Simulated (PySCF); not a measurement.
# C2H6BBr2Si: a changed input and its effect

System: C2H6BBr2Si, charge −1.
Method of run A: GIAO BHandHLYP/pcSseg-1 NMR shielding, non-relativistic, gas phase (PySCF 2.14.0).

The geometry comes from this level: GFN2-xTB, coordinate held. Text and figures count atoms from 1; the logs count them from 0 in places.

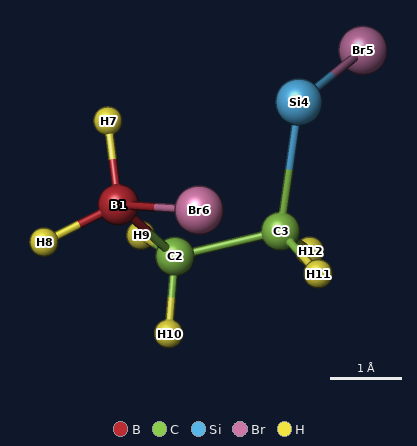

**Figure 1.** The input geometry (ball-and-stick view, seen at an oblique angle; atoms are numbered from 1 in the order of the input).

## The input, run A
```
{"job": {"kind": "nmr", "xc": "BHandHLYP", "basis": "pcSseg-1", "every": 1, "pop": false}, "charge": -1, "multiplicity": 1}
B     -1.252063    -0.859126     0.403792
C     -0.673503     0.395273    -0.466950
C      0.857296     0.401205    -0.627029
Si     1.684569    -0.228180     0.972674
Br     2.891954     1.760033     1.506873
Br    -0.291091    -2.572252    -0.173476
H     -0.985661    -0.714187     1.584799
H     -2.433620    -1.029303     0.239988
H     -0.980749     1.320197     0.043228
H     -1.123779     0.443812    -1.468832
H      1.119370    -0.307105    -1.423990
H      1.205371     1.390944    -0.957679
```

The first line tells a small driver script what to run in PySCF; the rest is the geometry in Å.

Command:
```bash
OMP_NUM_THREADS=1 python <driver script> task.json out
```

Hardware: 1 CPU thread, shared host.

## Output (run A)
```
coarse grid: 51448 points
cycle   1  E = -5541.8408747732  dE = -2.155e+00  |g| = 8.561e-01  |ddm| = 3.235e+00
cycle   2  E = -5541.8723637466  dE = -3.149e-02  |g| = 4.090e-01  |ddm| = 1.032e+00
cycle   3  E = -5541.9023930779  dE = -3.003e-02  |g| = 1.467e-01  |ddm| = 5.293e-01
cycle   4  E = -5541.9081536759  dE = -5.761e-03  |g| = 2.076e-02  |ddm| = 1.660e-01
cycle   5  E = -5541.9082582166  dE = -1.045e-04  |g| = 6.351e-03  |ddm| = 3.149e-02
cycle   6  E = -5541.9082717959  dE = -1.358e-05  |g| = 2.315e-03  |ddm| = 1.224e-02
cycle   7  E = -5541.9082733318  dE = -1.536e-06  |g| = 5.738e-04  |ddm| = 3.757e-03
final grid: 103936 points
cycle   8  E = -5541.9082738886  dE = -1.203e-07  |g| = 4.607e-04  |ddm| = 1.589e-03
cycle   9  E = -5541.9082739102  dE = -2.153e-08  |g| = 4.061e-04  |ddm| = 7.652e-04
cycle  10  E = -5541.9082739307  dE = -2.057e-08  |g| = 3.953e-05  |ddm| = 3.431e-04
cycle  11  E = -5541.9082739330  dE = -2.276e-09  |g| = 2.652e-05  |ddm| = 1.695e-04
cycle  12  E = -5541.9082739336  dE = -6.030e-10  |g| = 4.708e-06  |ddm| = 1.026e-04
converged SCF energy = -5541.9082739336

GIAO shielding tensors (ppm)
atom      isotropic    diamagn.    paramagn.     s11        s22        s33       span
  0 B      117.959     182.843     -64.884     92.785    118.425    142.666     49.881
  1 C      162.202     243.684     -81.482    151.640    163.718    171.248     19.608
  2 C      125.258     251.144    -125.886     79.898    125.839    170.037     90.139
  3 Si    -259.787     871.211   -1130.999  -1222.151    182.214    260.575   1482.726
  4 Br    1801.801    3127.547   -1325.745    570.306   2262.182   2572.915   2002.609
  5 Br    2889.590    3125.934    -236.344   2715.191   2936.758   3016.821    301.629
  6 H       28.934      28.364       0.570     24.281     28.411     34.110      9.830
  7 H       28.816      28.993      -0.177     23.807     28.472     34.170     10.362
  8 H       31.048      30.795       0.253     26.548     30.278     36.319      9.771
  9 H       30.790      30.529       0.262     26.611     28.910     36.851     10.240
 10 H       29.587      30.743      -1.156     24.375     29.864     34.522     10.148
 11 H       29.624      30.819      -1.195     25.751     30.489     32.633      6.882
```

The input of run B differs as follows (lines with − go, lines with + come):
```diff
-B     -1.252063    -0.859126     0.403792
-C     -0.673503     0.395273    -0.466950
-C      0.857296     0.401205    -0.627029
-Si     1.684569    -0.228180     0.972674
-Br     2.891954     1.760033     1.506873
-Br    -0.291091    -2.572252    -0.173476
-H     -0.985661    -0.714187     1.584799
-H     -2.433620    -1.029303     0.239988
-H     -0.980749     1.320197     0.043228
-H     -1.123779     0.443812    -1.468832
-H      1.119370    -0.307105    -1.423990
-H      1.205371     1.390944    -0.957679
+B     -1.258034    -0.867826     0.410069
+C     -0.711975     0.368609    -0.512021
+C      0.819478     0.498020    -0.624873
+Si     1.653171    -0.226062     0.921774
+Br     3.174556     1.520210     1.525226
+Br    -0.224154    -2.590611    -0.013295
+H     -1.039788    -0.642321     1.585498
+H     -2.424759    -1.092763     0.215997
+H     -1.106045     1.289352    -0.057355
+H     -1.129746     0.337565    -1.528138
+H      1.158057    -0.115524    -1.471346
+H      1.105461     1.534837    -0.854680
```

Predict how the results change.

With the same method and basis, run B lies 1.6 kcal/mol higher. The HOMO goes from −3.30 to −3.02 eV. The LUMO goes from 2.30 to 2.36 eV. Of all shieldings, the largest change is that of Br6, by −26.1 ppm. The number of SCF iterations is the same.

## Output (run B)
```
coarse grid: 51448 points
cycle   1  E = -5541.8406619846  dE = -2.161e+00  |g| = 8.528e-01  |ddm| = 3.267e+00
cycle   2  E = -5541.8728618996  dE = -3.220e-02  |g| = 3.963e-01  |ddm| = 1.004e+00
cycle   3  E = -5541.9003389806  dE = -2.748e-02  |g| = 1.411e-01  |ddm| = 5.139e-01
cycle   4  E = -5541.9056786931  dE = -5.340e-03  |g| = 2.047e-02  |ddm| = 1.639e-01
cycle   5  E = -5541.9057808023  dE = -1.021e-04  |g| = 6.138e-03  |ddm| = 3.079e-02
cycle   6  E = -5541.9057932118  dE = -1.241e-05  |g| = 2.214e-03  |ddm| = 1.206e-02
cycle   7  E = -5541.9057945398  dE = -1.328e-06  |g| = 5.303e-04  |ddm| = 3.556e-03
final grid: 103936 points
cycle   8  E = -5541.9057669337  dE = -8.375e-08  |g| = 4.311e-04  |ddm| = 1.342e-03
cycle   9  E = -5541.9057669482  dE = -1.441e-08  |g| = 3.797e-04  |ddm| = 7.020e-04
cycle  10  E = -5541.9057669647  dE = -1.653e-08  |g| = 3.273e-05  |ddm| = 3.174e-04
cycle  11  E = -5541.9057669660  dE = -1.333e-09  |g| = 2.117e-05  |ddm| = 1.315e-04
cycle  12  E = -5541.9057669664  dE = -4.320e-10  |g| = 4.350e-06  |ddm| = 9.294e-05
converged SCF energy = -5541.9057669664

GIAO shielding tensors (ppm)
atom      isotropic    diamagn.    paramagn.     s11        s22        s33       span
  0 B      117.943     182.494     -64.551     91.768    118.061    144.000     52.233
  1 C      163.620     243.340     -79.720    152.355    165.515    172.990     20.635
  2 C      128.519     251.200    -122.681     76.540    138.091    170.926     94.386
  3 Si    -279.472     870.858   -1150.329  -1278.737    174.100    266.223   1544.960
  4 Br    1789.319    3127.668   -1338.349    460.482   2335.234   2572.240   2111.758
  5 Br    2863.483    3125.886    -262.404   2683.058   2924.534   2982.856    299.798
  6 H       28.790      28.145       0.645     23.935     28.541     33.893      9.957
  7 H       28.756      28.849      -0.093     23.747     28.509     34.012     10.265
  8 H       31.171      30.658       0.513     26.466     30.008     37.040     10.574
  9 H       30.585      30.402       0.183     26.378     29.181     36.197      9.819
 10 H       30.432      30.402       0.030     25.550     30.859     34.887      9.337
 11 H       29.563      30.456      -0.893     25.299     30.783     32.607      7.308
```

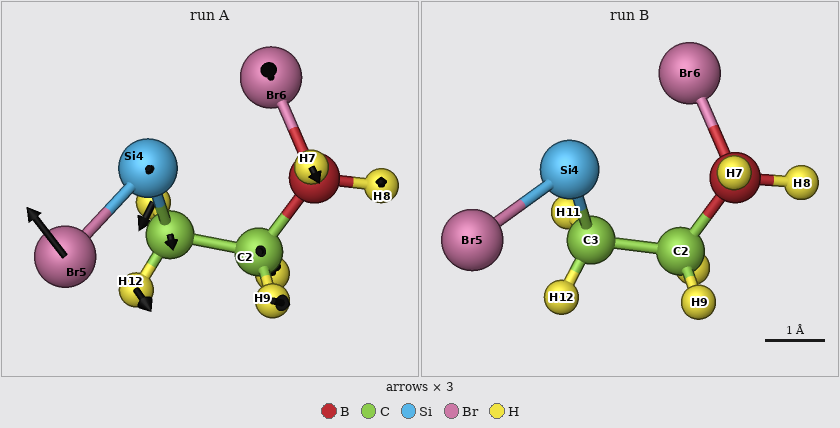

**Figure 2.** The two input geometries at one scale (ball-and-stick view, seen at a tilt). The black arrows on the first give the shifts of the atoms after the best rigid fit, magnified 3 times. A Br atom moves most after the best rigid fit: 0.36 Å. By element the largest moves are Br 0.36 Å, H 0.19 Å, C 0.10 Å, Si 0.05 Å, B 0.01 Å. Among the contacts that change: C–Si 1.908 → 1.900 Å, Br–Si 2.387 → 2.393 Å, B–Br 2.047 → 2.053 Å.

## The two runs side by side

| quantity | run A | run B |
| --- | --- | --- |
| outcome | converged | converged |
| total energy (hartree) | −5541.908274 | −5541.905767 |
| HOMO (eV) | −3.30 | −3.02 |
| LUMO (eV) | 2.30 | 2.36 |
| shielding of C2 (ppm) | 162.2 | 163.6 |
| shielding of C3 (ppm) | 125.3 | 128.5 |
| shielding of Si4 (ppm) | −259.8 | −279.5 |
| shielding of Br5 (ppm) | 1801.8 | 1789.3 |
| shielding of Br6 (ppm) | 2889.6 | 2863.5 |
| shielding of H10 (ppm) | 30.8 | 30.6 |
| shielding of H11 (ppm) | 29.6 | 30.4 |
| SCF iterations | 12 | 12 |
| basis functions | 187 | 187 |
| wall time (shared host) | 23 s | 23 s |

For both runs: Spin–orbit coupling is left out, which matters for the heavy atoms.

Hardware for the timed runs behind this: one thread of AMD EPYC 7B13. The machines were shared with other jobs.
